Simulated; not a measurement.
Run report: Ho$_{3}$F$_{2}$, single-point calculation

- system: Ho$_{3}$F$_{2}$ (5 atoms in the cell)
- method: DFT PBE, scalar-relativistic, plane waves, PAW; 4f electrons in the core of a trivalent norm-conserving potential

The structure was made by a generator, so it may or may not be a known phase.

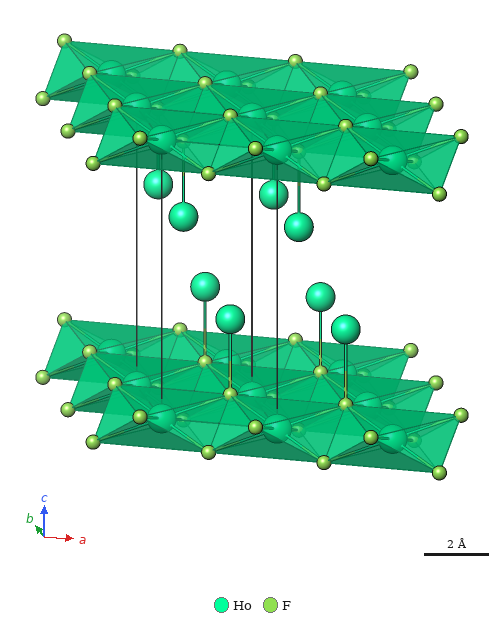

Fig. 1: The structure as given in the input (polyhedral view of the cell of the calculation, repeated 2 × 2 × 1, seen slightly off an axis; polyhedra are completed across the faces of the cell). An atom can appear more than once, as a periodic image.

### The input
```yaml
crystal:
  lattice:
    - [3.7956726354, 0.0, 0.0]
    - [-1.8978363177, 3.2871489267, 0.0]
    - [0.0, 0.0, 9.0582738243]
  atoms:
    - { symbol: Ho, position: [0.0, 0.0, 0.0] }
    - { symbol: Ho, position: [0.3333333333, 0.6666666667, 0.6580719451] }
    - { symbol: Ho, position: [0.6666666667, 0.3333333333, 0.3419280549] }
    - { symbol: F, position: [0.3333333333, 0.6666666667, 0.9293107115] }
    - { symbol: F, position: [0.6666666667, 0.3333333333, 0.0706892885] }
basis:
  ecutwfc: 690
kpoints:
  mp_grid: { grid: [12, 12, 4] }
  band_path:
    path:
      - [[0.0, 0.0, 0.0], [0.5, 0.0, 0.0], [0.33333333, 0.33333333, 0.0], [0.0, 0.0, 0.0], [0.0, 0.0, 0.5], [0.5, 0.0, 0.5], [0.33333333, 0.33333333, 0.5], [0.0, 0.0, 0.5]]
      - [[0.5, 0.0, 0.5], [0.5, 0.0, 0.0]]
      - [[0.33333333, 0.33333333, 0.5], [0.33333333, 0.33333333, 0.0]]
    npoints: 14
hamiltonian:
  xc: pbe
  pseudopotentials:
    kind: paw
    paw: { Ho: "pseudopotentials/pbe/nc/lanthanide_3plus/Ho.nc.paw" }
scf:
  occupations: { method: gaussian, width: 0.1 }
  n_extra_bands: 12
output:
  forces: true
  stress: true
  eigenvalues: true
  populations: true
  dos: { projected: true, de: 0.02, nscf_kmesh: { grid: [15, 15, 5] } }
  bader: true
```

Run as:
```bash
dft run input.yaml --threads 1 --pin off --max-ram 2560MiB --backend cpu --events-out ev --progress --plain --runs-dir out
```

### Log
```
Error: output.bader: true with hamiltonian.pseudopotentials: <unaugmented record beside PAW files> — this reads the all-electron partial waves of every species, and a norm-conserving record has none; drop the request, or put every species on PAW files
```

### What the run reported

- outcome: refused by the program
- space group (tolerance 0.01 Å): P-3m1 (164)
- hardware: 1 thread of Arm Neoverse V2, 24 GiB of memory available, shared host

### What went wrong

The program refused the input: “output.bader: true with hamiltonian.pseudopotentials: <unaugmented record beside PAW files> — this reads the all-electron partial waves of every species, and a norm-conserving record has none; drop the request, or put every species on PAW files”

Time and hardware: the PBE single point behind this (5 atoms in its input) lasted 0.04 s of wall time on one thread of Arm Neoverse V2. The machine was shared with other jobs. The program was a development build.
